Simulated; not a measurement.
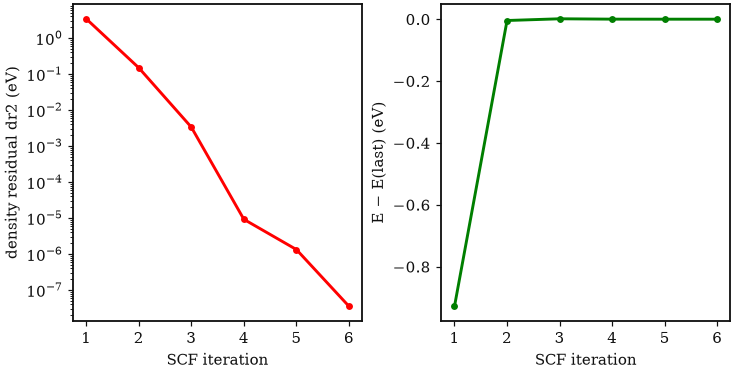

The plot shows the SCF iterations of a calculation: density residual dr2, Harris–Foulkes energy less its last value. The starting density is a sum of atomic densities corrected by a trained network.

C (4 atoms in the cell), run with an electronic-structure code.

```
crystal:
  lattice:
    - [3.4446158852, 0.0, 0.0]
    - [0.0, 3.4446158852, 0.0]
    - [0.0, 0.0, 4.437022045]
  atoms:
    - { symbol: C, position: [0.199091468, 0.5, 0.0] }
    - { symbol: C, position: [0.800908532, 0.5, 0.0] }
    - { symbol: C, position: [0.5, 0.199091468, 0.0] }
    - { symbol: C, position: [0.5, 0.800908532, 0.0] }
basis:
  ecutwfc: 420
kpoints:
  mp_grid: { grid: [14, 14, 12] }
hamiltonian:
  xc: pbe
scf:
  occupations: { method: fermi_dirac, width: 5.0 }
  max_iter: 100
output:
  forces: true
  eigenvalues: true
  stress: true
```

Run as:
```bash
dft run input.yaml --threads 1 --pin off --max-ram 2048MiB --backend cpu --events-out ev --progress --plain --runs-dir out
```

**Did the calculation converge?**

It converged, after 6 iterations. The residual falls at every step.

**Is anything amiss with this input?**

The input holds a fault (a smearing of electronvolts). The SCF closed all the same, which doesn't make the results meaningful for the real system.

The run behind this (4 atoms in its input) took 44 s (wall time) on one thread of Arm Neoverse V1, with a peak memory of 0.98 GiB. The host was shared with other jobs. The program was a development build.
